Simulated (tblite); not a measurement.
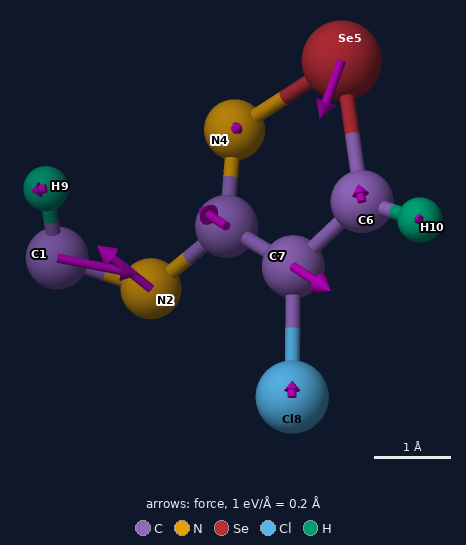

Starting geometry of C4H2ClN2Se (multiplicity 2) with the computed forces as purple arrows. A ball-and-stick model, seen at a tilt.

Level of theory: GFN2-xTB geometry optimisation, gas phase (tblite 0.8.0). 

> Is this structure relaxed? If not, where do the atoms go?

It isn't relaxed: the largest force vector, on a C atom, is 5.55 eV/Å. The final displacements follow the starting forces only in part (cosine between the two patterns 0.32). The atom that moves furthest after the best rigid fit is an H atom (1.53 Å). Largest moves by element: H 1.53 Å, N 0.99 Å, Se 0.47 Å, C 0.46 Å, Cl 0.43 Å. Among the contacts that change: N–Se 1.957 → 1.774 Å, C–Se 2.017 → 1.856 Å, C–N 1.455 → 1.314 Å, C–N 1.309 → 1.207 Å. Bond angles that change, for instance: C–N–C 116.7° → 154.6°, N–C–H 115.1° → 125.8°, N–Se–C 80.7° → 90.2°. Among other motions, torsion angles change about C–N by about 180°, C–N by about 145°. After 59 geometry steps the energy has fallen by 178.1 kJ/mol. Cost: 1.5 s on 1 thread of AMD EPYC (shared host).
